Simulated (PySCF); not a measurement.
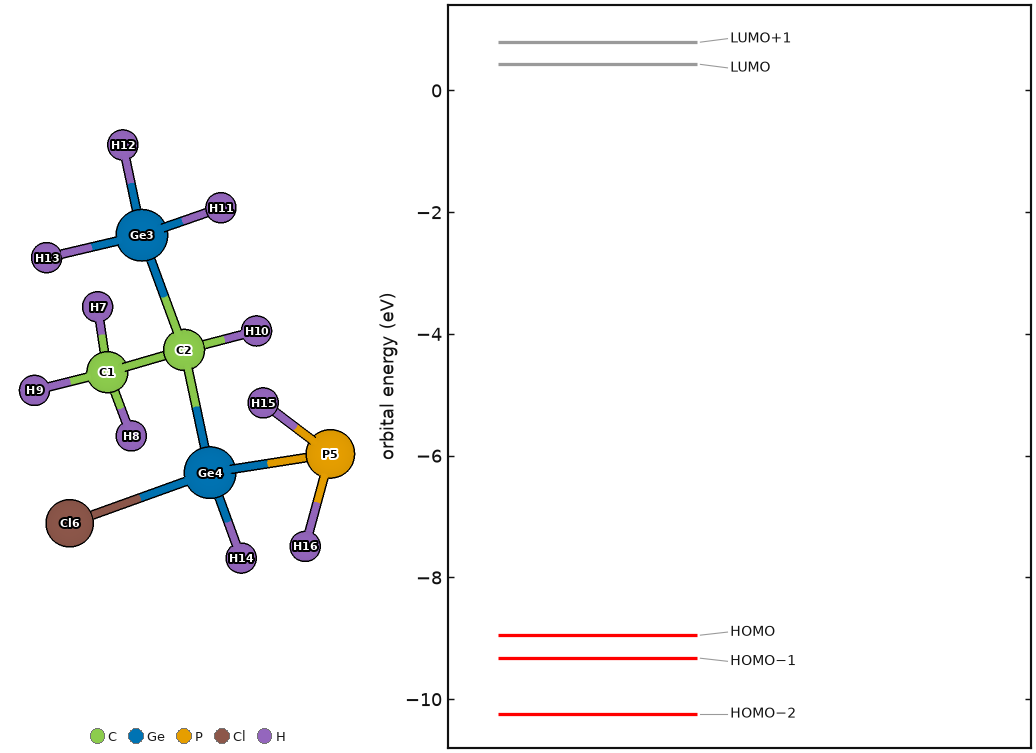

C₂H₁₀ClGe₂P, SMILES C[C@@H]([GeH3])[Ge@@H]([PH2])[Cl], singlet. Kohn-Sham orbital energies near the frontier, CAM-B3LYP/def2-SVPD in PySCF 2.14.0, at a GFN2-xTB geometry (no frequency check), isolated molecule; empty levels in grey, levels within 0.03 eV side by side.

**Where do the frontier orbitals lie?**

HOMO at −8.95 eV, LUMO at 0.43 eV, 9.38 eV apart.

**How far below the HOMO does the next level lie?**

0.38 eV.

**List the levels with the atoms that carry most of them (a dash for levels above zero or within 0.03 eV of another, where shares mean little).**

```csv
orbital,energy (eV),Löwdin shares
LUMO+1,0.79,–
LUMO,0.43,–
HOMO,−8.95,"P5 49 %, Cl6 18 %, Ge4 12 %"
HOMO−1,−9.33,"C2 26 %, Ge4 15 %, Cl6 15 %"
HOMO−2,−10.24,"P5 29 %, Cl6 26 %, Ge4 13 %"
```

Caveats: the tight-binding geometry is rougher than a DFT one and adds to the error; one conformer of a flexible molecule; empty levels above zero depend strongly on the basis.

The TDDFT CAM-B3LYP/def2-SVPD run behind this (16 atoms in its input) took 3.4 min on one thread of Intel Xeon at 2.5 GHz, with a peak memory of 1.2 GiB. The host was shared with other jobs.
